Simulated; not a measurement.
## Molecular dynamics, with input and output: AlHClF$_{3}$ (part 1 of 3)

System: AlHClF$_{3}$.
Method: RKS PBE-D4/cc-pVDZ.

It belongs to a series of runs on one base structure; here: dynamics from the highest image of the converged band. Figures and captions count atoms from 1; the log counts them from 0 in places.

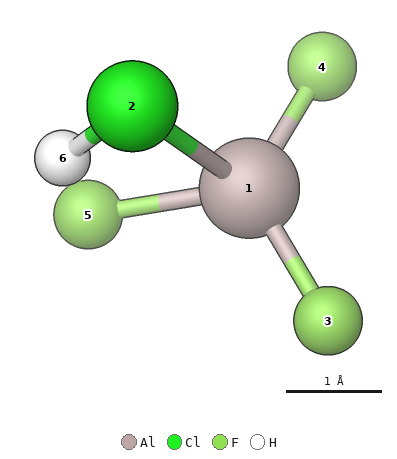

Figure 1. The input geometry (ball-and-stick view, seen at a tilt; atoms are numbered from 1 in the order of the input). Sticks mark near contacts.

## Summary

```tsv
quantity	value
outcome	finished
mean temperature over the second half	46 K
trajectory	200 steps, 100 fs
ensemble	nve
temperature in the input	100.0 K
time step	0.5 fs
potential energy (last step)	−27276.2869 eV
mean-field energy (last step)	−27276.1743 eV
largest force (length of the vector) (last step)	0.224 eV/Å
hardware	1 thread of AMD EPYC (Zen 5), 32 GiB of memory available, shared host
wall time	2.5 min
peak memory	0.14 GiB
```

## Notes

So short a trajectory is not equilibrated.

## The input
```yaml
crystal:
  periodic: [false, false, false]
  atoms:
    - { symbol: Al, position_ang: [0.013891, -0.333146, -0.060051] }
    - { symbol: Cl, position_ang: [0.014158, 0.011539, 2.322467] }
    - { symbol: F, position_ang: [1.478766, 0.21679, -0.699623] }
    - { symbol: F, position_ang: [-1.481295, 0.142852, -0.688212] }
    - { symbol: F, position_ang: [0.066078, -2.003455, 0.57345] }
    - { symbol: H, position_ang: [0.053704, -1.33078, 1.832769] }
basis:
  gaussian: { orbitals: cc-pVDZ }
hamiltonian:
  xc: pbe
  dispersion: d4
md:
  timestep: 0.5
  n_steps: 200
  ensemble: nve
  temperature: 100.0
  initial_velocities: maxwell_boltzmann
  seed: 5505
```

Run as:
```bash
dft run input.yaml --threads 1 --pin off --max-ram 2048MiB --backend cpu --events-out ev --progress --plain --runs-dir out
```

## What the program printed
```
Engine: dft, x86_64-unknown-linux-gnu
Functional definition: PBE
  parameter kappa = 0.804
  parameter beta = 0.06672455060314922
  exchange = pbe_x(kappa = kappa, mu = beta*pi^2/3)
  correlation = pbe_c(beta = beta)
983 factors; their error is unknown
mean field evaluation 1: about -27271.0027 eV, gradient 5.8e1 eV
mean field evaluation 2: about -27245.4725 eV, gradient 1.4e2 eV
mean field evaluation 4: about -27276.2369 eV, gradient 4.5e0 eV
mean field evaluation 8: about -27276.2713 eV, gradient 1.4e-1 eV
mean field evaluation 16: about -27276.2095 eV, gradient 1.3e-4 eV
mean field -27276.20948713 eV, -1002.3822101733 hartree, gradient 7.6e-6 eV, S^2 0.000000; 0 other end points of the search recorded, 0 dependent functions left out
the calculation of the forces begins
reference -27276.20953180 eV, -1002.3822118146 hartree; 29, 29 occupied and 54, 54 virtual orbitals, 983 factors
md step     0: t =     0.00 fs  T =   100.0 K  F+E_penalty+E_count = -27276.32400147 eV  E_kin = 0.051704 eV  conserved = -27276.27229747 eV  (27 SCF iters)
these checks for a lower state are left out or cut short: starts, cluster_reference, orbital_swaps, neighbouring_geometries, increment
983 factors; their error is unknown
mean field -27276.20942852 eV, -1002.3822080193 hartree, gradient 8.3e-6 eV, S^2 0.000000; 0 other end points of the search recorded, 0 dependent functions left out
the calculation of the forces begins
reference -27276.20947318 eV, -1002.3822096604 hartree; 29, 29 occupied and 54, 54 virtual orbitals, 983 factors
md step     1: t =     0.50 fs  T =    99.9 K  F+E_penalty+E_count = -27276.32395316 eV  E_kin = 0.051656 eV  conserved = -27276.27229719 eV  (23 SCF iters)
[... from here on the SCF iterations and repeated set-up lines of each step are left out, up to the last step ...]
md step     2: t =     1.00 fs  T =    99.6 K  F+E_penalty+E_count = -27276.32379179 eV  E_kin = 0.051495 eV  conserved = -27276.27229663 eV  (23 SCF iters)
md step     3: t =     1.50 fs  T =    99.1 K  F+E_penalty+E_count = -27276.32352595 eV  E_kin = 0.051230 eV  conserved = -27276.27229584 eV  (23 SCF iters)
md step     4: t =     2.00 fs  T =    98.4 K  F+E_penalty+E_count = -27276.32316808 eV  E_kin = 0.050873 eV  conserved = -27276.27229486 eV  (23 SCF iters)
md step     5: t =     2.50 fs  T =    97.6 K  F+E_penalty+E_count = -27276.32273356 eV  E_kin = 0.050440 eV  conserved = -27276.27229378 eV  (23 SCF iters)
md step     6: t =     3.00 fs  T =    96.6 K  F+E_penalty+E_count = -27276.32223946 eV  E_kin = 0.049947 eV  conserved = -27276.27229266 eV  (23 SCF iters)
md step     7: t =     3.50 fs  T =    95.6 K  F+E_penalty+E_count = -27276.32170336 eV  E_kin = 0.049412 eV  conserved = -27276.27229158 eV  (23 SCF iters)
md step     8: t =     4.00 fs  T =    94.5 K  F+E_penalty+E_count = -27276.32114212 eV  E_kin = 0.048851 eV  conserved = -27276.27229062 eV  (23 SCF iters)
md step     9: t =     4.50 fs  T =    93.4 K  F+E_penalty+E_count = -27276.32057082 eV  E_kin = 0.048281 eV  conserved = -27276.27228983 eV  (23 SCF iters)
md step    10: t =     5.00 fs  T =    92.3 K  F+E_penalty+E_count = -27276.32000191 eV  E_kin = 0.047713 eV  conserved = -27276.27228923 eV  (23 SCF iters)
md step    11: t =     5.50 fs  T =    91.2 K  F+E_penalty+E_count = -27276.31944468 eV  E_kin = 0.047156 eV  conserved = -27276.27228886 eV  (23 SCF iters)
md step    12: t =     6.00 fs  T =    90.2 K  F+E_penalty+E_count = -27276.31890504 eV  E_kin = 0.046616 eV  conserved = -27276.27228869 eV  (23 SCF iters)
md step    13: t =     6.50 fs  T =    89.2 K  F+E_penalty+E_count = -27276.31838572 eV  E_kin = 0.046097 eV  conserved = -27276.27228869 eV  (23 SCF iters)
md step    14: t =     7.00 fs  T =    88.2 K  F+E_penalty+E_count = -27276.31788710 eV  E_kin = 0.045598 eV  conserved = -27276.27228913 eV  (23 SCF iters)
md step    15: t =     7.50 fs  T =    87.3 K  F+E_penalty+E_count = -27276.31740673 eV  E_kin = 0.045117 eV  conserved = -27276.27228931 eV  (23 SCF iters)
md step    16: t =     8.00 fs  T =    86.4 K  F+E_penalty+E_count = -27276.31694231 eV  E_kin = 0.044653 eV  conserved = -27276.27228948 eV  (23 SCF iters)
md step    17: t =     8.50 fs  T =    85.5 K  F+E_penalty+E_count = -27276.31649156 eV  E_kin = 0.044202 eV  conserved = -27276.27228956 eV  (22 SCF iters)
md step    18: t =     9.00 fs  T =    84.6 K  F+E_penalty+E_count = -27276.31605367 eV  E_kin = 0.043764 eV  conserved = -27276.27228949 eV  (23 SCF iters)
md step    19: t =     9.50 fs  T =    83.8 K  F+E_penalty+E_count = -27276.31563029 eV  E_kin = 0.043341 eV  conserved = -27276.27228924 eV  (23 SCF iters)
md step    20: t =    10.00 fs  T =    83.0 K  F+E_penalty+E_count = -27276.31522613 eV  E_kin = 0.042937 eV  conserved = -27276.27228877 eV  (23 SCF iters)
md step    21: t =    10.50 fs  T =    82.3 K  F+E_penalty+E_count = -27276.31484923 eV  E_kin = 0.042561 eV  conserved = -27276.27228812 eV  (23 SCF iters)
md step    22: t =    11.00 fs  T =    81.7 K  F+E_penalty+E_count = -27276.31451057 eV  E_kin = 0.042223 eV  conserved = -27276.27228734 eV  (23 SCF iters)
md step    23: t =    11.50 fs  T =    81.1 K  F+E_penalty+E_count = -27276.31422323 eV  E_kin = 0.041937 eV  conserved = -27276.27228655 eV  (28 SCF iters)
md step    24: t =    12.00 fs  T =    80.7 K  F+E_penalty+E_count = -27276.31400060 eV  E_kin = 0.041715 eV  conserved = -27276.27228551 eV  (23 SCF iters)
md step    25: t =    12.50 fs  T =    80.4 K  F+E_penalty+E_count = -27276.31385594 eV  E_kin = 0.041571 eV  conserved = -27276.27228492 eV  (23 SCF iters)
md step    26: t =    13.00 fs  T =    80.3 K  F+E_penalty+E_count = -27276.31379871 eV  E_kin = 0.041514 eV  conserved = -27276.27228462 eV  (23 SCF iters)
md step    27: t =    13.50 fs  T =    80.4 K  F+E_penalty+E_count = -27276.31383395 eV  E_kin = 0.041549 eV  conserved = -27276.27228469 eV  (23 SCF iters)
md step    28: t =    14.00 fs  T =    80.6 K  F+E_penalty+E_count = -27276.31396070 eV  E_kin = 0.041676 eV  conserved = -27276.27228517 eV  (23 SCF iters)
md step    29: t =    14.50 fs  T =    81.0 K  F+E_penalty+E_count = -27276.31417135 eV  E_kin = 0.041885 eV  conserved = -27276.27228607 eV  (23 SCF iters)
md step    30: t =    15.00 fs  T =    81.5 K  F+E_penalty+E_count = -27276.31445174 eV  E_kin = 0.042164 eV  conserved = -27276.27228731 eV  (23 SCF iters)
md step    31: t =    15.50 fs  T =    82.2 K  F+E_penalty+E_count = -27276.31478227 eV  E_kin = 0.042493 eV  conserved = -27276.27228879 eV  (21 SCF iters)
md step    32: t =    16.00 fs  T =    82.9 K  F+E_penalty+E_count = -27276.31513960 eV  E_kin = 0.042849 eV  conserved = -27276.27229036 eV  (22 SCF iters)
md step    33: t =    16.50 fs  T =    83.6 K  F+E_penalty+E_count = -27276.31549899 eV  E_kin = 0.043207 eV  conserved = -27276.27229186 eV  (22 SCF iters)
md step    34: t =    17.00 fs  T =    84.2 K  F+E_penalty+E_count = -27276.31583676 eV  E_kin = 0.043544 eV  conserved = -27276.27229314 eV  (23 SCF iters)
md step    35: t =    17.50 fs  T =    84.8 K  F+E_penalty+E_count = -27276.31613272 eV  E_kin = 0.043839 eV  conserved = -27276.27229410 eV  (23 SCF iters)
md step    36: t =    18.00 fs  T =    85.2 K  F+E_penalty+E_count = -27276.31637200 eV  E_kin = 0.044077 eV  conserved = -27276.27229464 eV  (23 SCF iters)
md step    37: t =    18.50 fs  T =    85.6 K  F+E_penalty+E_count = -27276.31654614 eV  E_kin = 0.044251 eV  conserved = -27276.27229465 eV  (23 SCF iters)
md step    38: t =    19.00 fs  T =    85.8 K  F+E_penalty+E_count = -27276.31665376 eV  E_kin = 0.044359 eV  conserved = -27276.27229438 eV  (21 SCF iters)
md step    39: t =    19.50 fs  T =    85.9 K  F+E_penalty+E_count = -27276.31669928 eV  E_kin = 0.044405 eV  conserved = -27276.27229383 eV  (22 SCF iters)
md step    40: t =    20.00 fs  T =    85.9 K  F+E_penalty+E_count = -27276.31669190 eV  E_kin = 0.044399 eV  conserved = -27276.27229313 eV  (22 SCF iters)
md step    41: t =    20.50 fs  T =    85.8 K  F+E_penalty+E_count = -27276.31664322 eV  E_kin = 0.044351 eV  conserved = -27276.27229234 eV  (22 SCF iters)
md step    42: t =    21.00 fs  T =    85.6 K  F+E_penalty+E_count = -27276.31656541 eV  E_kin = 0.044273 eV  conserved = -27276.27229193 eV  (21 SCF iters)
md step    43: t =    21.50 fs  T =    85.4 K  F+E_penalty+E_count = -27276.31646764 eV  E_kin = 0.044176 eV  conserved = -27276.27229169 eV  (22 SCF iters)
md step    44: t =    22.00 fs  T =    85.2 K  F+E_penalty+E_count = -27276.31635509 eV  E_kin = 0.044063 eV  conserved = -27276.27229175 eV  (23 SCF iters)
md step    45: t =    22.50 fs  T =    85.0 K  F+E_penalty+E_count = -27276.31622718 eV  E_kin = 0.043935 eV  conserved = -27276.27229225 eV  (23 SCF iters)
md step    46: t =    23.00 fs  T =    84.7 K  F+E_penalty+E_count = -27276.31607683 eV  E_kin = 0.043784 eV  conserved = -27276.27229310 eV  (24 SCF iters)
md step    47: t =    23.50 fs  T =    84.3 K  F+E_penalty+E_count = -27276.31589134 eV  E_kin = 0.043597 eV  conserved = -27276.27229417 eV  (23 SCF iters)
md step    48: t =    24.00 fs  T =    83.9 K  F+E_penalty+E_count = -27276.31565406 eV  E_kin = 0.043359 eV  conserved = -27276.27229527 eV  (27 SCF iters)
md step    49: t =    24.50 fs  T =    83.3 K  F+E_penalty+E_count = -27276.31534738 eV  E_kin = 0.043051 eV  conserved = -27276.27229634 eV  (23 SCF iters)
md step    50: t =    25.00 fs  T =    82.5 K  F+E_penalty+E_count = -27276.31495570 eV  E_kin = 0.042659 eV  conserved = -27276.27229705 eV  (23 SCF iters)
md step    51: t =    25.50 fs  T =    81.6 K  F+E_penalty+E_count = -27276.31446941 eV  E_kin = 0.042172 eV  conserved = -27276.27229719 eV  (24 SCF iters)
md step    52: t =    26.00 fs  T =    80.4 K  F+E_penalty+E_count = -27276.31388794 eV  E_kin = 0.041591 eV  conserved = -27276.27229667 eV  (23 SCF iters)
md step    53: t =    26.50 fs  T =    79.2 K  F+E_penalty+E_count = -27276.31322147 eV  E_kin = 0.040926 eV  conserved = -27276.27229533 eV  (22 SCF iters)
md step    54: t =    27.00 fs  T =    77.7 K  F+E_penalty+E_count = -27276.31249156 eV  E_kin = 0.040198 eV  conserved = -27276.27229347 eV  (22 SCF iters)
md step    55: t =    27.50 fs  T =    76.3 K  F+E_penalty+E_count = -27276.31172864 eV  E_kin = 0.039437 eV  conserved = -27276.27229127 eV  (22 SCF iters)
md step    56: t =    28.00 fs  T =    74.8 K  F+E_penalty+E_count = -27276.31096828 eV  E_kin = 0.038679 eV  conserved = -27276.27228906 eV  (22 SCF iters)
md step    57: t =    28.50 fs  T =    73.4 K  F+E_penalty+E_count = -27276.31024572 eV  E_kin = 0.037958 eV  conserved = -27276.27228724 eV  (22 SCF iters)
md step    58: t =    29.00 fs  T =    72.1 K  F+E_penalty+E_count = -27276.30958998 eV  E_kin = 0.037304 eV  conserved = -27276.27228611 eV  (22 SCF iters)
md step    59: t =    29.50 fs  T =    71.0 K  F+E_penalty+E_count = -27276.30901882 eV  E_kin = 0.036733 eV  conserved = -27276.27228588 eV  (22 SCF iters)
md step    60: t =    30.00 fs  T =    70.1 K  F+E_penalty+E_count = -27276.30853573 eV  E_kin = 0.036249 eV  conserved = -27276.27228655 eV  (22 SCF iters)
md step    61: t =    30.50 fs  T =    69.3 K  F+E_penalty+E_count = -27276.30812984 eV  E_kin = 0.035842 eV  conserved = -27276.27228797 eV  (23 SCF iters)
md step    62: t =    31.00 fs  T =    68.6 K  F+E_penalty+E_count = -27276.30777876 eV  E_kin = 0.035489 eV  conserved = -27276.27228975 eV  (22 SCF iters)
md step    63: t =    31.50 fs  T =    68.0 K  F+E_penalty+E_count = -27276.30745413 eV  E_kin = 0.035163 eV  conserved = -27276.27229152 eV  (22 SCF iters)
md step    64: t =    32.00 fs  T =    67.4 K  F+E_penalty+E_count = -27276.30712813 eV  E_kin = 0.034835 eV  conserved = -27276.27229283 eV  (22 SCF iters)
md step    65: t =    32.50 fs  T =    66.7 K  F+E_penalty+E_count = -27276.30678013 eV  E_kin = 0.034487 eV  conserved = -27276.27229340 eV  (22 SCF iters)
md step    66: t =    33.00 fs  T =    66.0 K  F+E_penalty+E_count = -27276.30640145 eV  E_kin = 0.034108 eV  conserved = -27276.27229307 eV  (22 SCF iters)
md step    67: t =    33.50 fs  T =    65.2 K  F+E_penalty+E_count = -27276.30599757 eV  E_kin = 0.033706 eV  conserved = -27276.27229191 eV  (22 SCF iters)
md step    68: t =    34.00 fs  T =    64.4 K  F+E_penalty+E_count = -27276.30558722 eV  E_kin = 0.033297 eV  conserved = -27276.27229014 eV  (23 SCF iters)
md step    69: t =    34.50 fs  T =    63.7 K  F+E_penalty+E_count = -27276.30519847 eV  E_kin = 0.032910 eV  conserved = -27276.27228816 eV  (22 SCF iters)
md step    70: t =    35.00 fs  T =    63.0 K  F+E_penalty+E_count = -27276.30486281 eV  E_kin = 0.032576 eV  conserved = -27276.27228640 eV  (23 SCF iters)
md step    71: t =    35.50 fs  T =    62.5 K  F+E_penalty+E_count = -27276.30460822 eV  E_kin = 0.032323 eV  conserved = -27276.27228525 eV  (22 SCF iters)
md step    72: t =    36.00 fs  T =    62.2 K  F+E_penalty+E_count = -27276.30445282 eV  E_kin = 0.032168 eV  conserved = -27276.27228502 eV  (21 SCF iters)
md step    73: t =    36.50 fs  T =    62.1 K  F+E_penalty+E_count = -27276.30439998 eV  E_kin = 0.032114 eV  conserved = -27276.27228585 eV  (27 SCF iters)
md step    74: t =    37.00 fs  T =    62.2 K  F+E_penalty+E_count = -27276.30443620 eV  E_kin = 0.032149 eV  conserved = -27276.27228769 eV  (23 SCF iters)
md step    75: t =    37.50 fs  T =    62.4 K  F+E_penalty+E_count = -27276.30453221 eV  E_kin = 0.032242 eV  conserved = -27276.27229025 eV  (22 SCF iters)
md step    76: t =    38.00 fs  T =    62.6 K  F+E_penalty+E_count = -27276.30464714 eV  E_kin = 0.032354 eV  conserved = -27276.27229310 eV  (23 SCF iters)
md step    77: t =    38.50 fs  T =    62.7 K  F+E_penalty+E_count = -27276.30473558 eV  E_kin = 0.032440 eV  conserved = -27276.27229576 eV  (22 SCF iters)
md step    78: t =    39.00 fs  T =    62.8 K  F+E_penalty+E_count = -27276.30475567 eV  E_kin = 0.032458 eV  conserved = -27276.27229767 eV  (22 SCF iters)
md step    79: t =    39.50 fs  T =    62.6 K  F+E_penalty+E_count = -27276.30467743 eV  E_kin = 0.032379 eV  conserved = -27276.27229845 eV  (22 SCF iters)
md step    80: t =    40.00 fs  T =    62.3 K  F+E_penalty+E_count = -27276.30448886 eV  E_kin = 0.032191 eV  conserved = -27276.27229793 eV  (23 SCF iters)
md step    81: t =    40.50 fs  T =    61.7 K  F+E_penalty+E_count = -27276.30419848 eV  E_kin = 0.031902 eV  conserved = -27276.27229621 eV  (23 SCF iters)
md step    82: t =    41.00 fs  T =    61.0 K  F+E_penalty+E_count = -27276.30383346 eV  E_kin = 0.031540 eV  conserved = -27276.27229371 eV  (23 SCF iters)
md step    83: t =    41.50 fs  T =    60.2 K  F+E_penalty+E_count = -27276.30343321 eV  E_kin = 0.031142 eV  conserved = -27276.27229114 eV  (23 SCF iters)
md step    84: t =    42.00 fs  T =    59.5 K  F+E_penalty+E_count = -27276.30303945 eV  E_kin = 0.030750 eV  conserved = -27276.27228896 eV  (22 SCF iters)
md step    85: t =    42.50 fs  T =    58.8 K  F+E_penalty+E_count = -27276.30268627 eV  E_kin = 0.030398 eV  conserved = -27276.27228784 eV  (22 SCF iters)
md step    86: t =    43.00 fs  T =    58.2 K  F+E_penalty+E_count = -27276.30239118 eV  E_kin = 0.030103 eV  conserved = -27276.27228805 eV  (21 SCF iters)
md step    87: t =    43.50 fs  T =    57.8 K  F+E_penalty+E_count = -27276.30215092 eV  E_kin = 0.029861 eV  conserved = -27276.27228958 eV  (21 SCF iters)
md step    88: t =    44.00 fs  T =    57.3 K  F+E_penalty+E_count = -27276.30194245 eV  E_kin = 0.029651 eV  conserved = -27276.27229187 eV  (22 SCF iters)
md step    89: t =    44.50 fs  T =    56.9 K  F+E_penalty+E_count = -27276.30172993 eV  E_kin = 0.029436 eV  conserved = -27276.27229435 eV  (22 SCF iters)
md step    90: t =    45.00 fs  T =    56.4 K  F+E_penalty+E_count = -27276.30147457 eV  E_kin = 0.029178 eV  conserved = -27276.27229632 eV  (22 SCF iters)
md step    91: t =    45.50 fs  T =    55.8 K  F+E_penalty+E_count = -27276.30114563 eV  E_kin = 0.028848 eV  conserved = -27276.27229720 eV  (22 SCF iters)
md step    92: t =    46.00 fs  T =    55.0 K  F+E_penalty+E_count = -27276.30072937 eV  E_kin = 0.028433 eV  conserved = -27276.27229673 eV  (19 SCF iters)
md step    93: t =    46.50 fs  T =    54.0 K  F+E_penalty+E_count = -27276.30023395 eV  E_kin = 0.027939 eV  conserved = -27276.27229518 eV  (19 SCF iters)
md step    94: t =    47.00 fs  T =    53.0 K  F+E_penalty+E_count = -27276.29968798 eV  E_kin = 0.027396 eV  conserved = -27276.27229237 eV  (19 SCF iters)
md step    95: t =    47.50 fs  T =    51.9 K  F+E_penalty+E_count = -27276.29913667 eV  E_kin = 0.026847 eV  conserved = -27276.27228923 eV  (19 SCF iters)
md step    96: t =    48.00 fs  T =    51.0 K  F+E_penalty+E_count = -27276.29863155 eV  E_kin = 0.026345 eV  conserved = -27276.27228619 eV  (18 SCF iters)
md step    97: t =    48.50 fs  T =    50.2 K  F+E_penalty+E_count = -27276.29822104 eV  E_kin = 0.025937 eV  conserved = -27276.27228397 eV  (18 SCF iters)
md step    98: t =    49.00 fs  T =    49.6 K  F+E_penalty+E_count = -27276.29794051 eV  E_kin = 0.025658 eV  conserved = -27276.27228299 eV  (19 SCF iters)
md step    99: t =    49.50 fs  T =    49.4 K  F+E_penalty+E_count = -27276.29780570 eV  E_kin = 0.025522 eV  conserved = -27276.27228341 eV  (26 SCF iters)
md step   100: t =    50.00 fs  T =    49.4 K  F+E_penalty+E_count = -27276.29781009 eV  E_kin = 0.025525 eV  conserved = -27276.27228512 eV  (18 SCF iters)
md step   101: t =    50.50 fs  T =    49.6 K  F+E_penalty+E_count = -27276.29792670 eV  E_kin = 0.025639 eV  conserved = -27276.27228743 eV  (22 SCF iters)
md step   102: t =    51.00 fs  T =    49.9 K  F+E_penalty+E_count = -27276.29811556 eV  E_kin = 0.025825 eV  conserved = -27276.27229029 eV  (22 SCF iters)
md step   103: t =    51.50 fs  T =    50.4 K  F+E_penalty+E_count = -27276.29833155 eV  E_kin = 0.026039 eV  conserved = -27276.27229276 eV  (22 SCF iters)
md step   104: t =    52.00 fs  T =    50.8 K  F+E_penalty+E_count = -27276.29853608 eV  E_kin = 0.026242 eV  conserved = -27276.27229425 eV  (22 SCF iters)
```
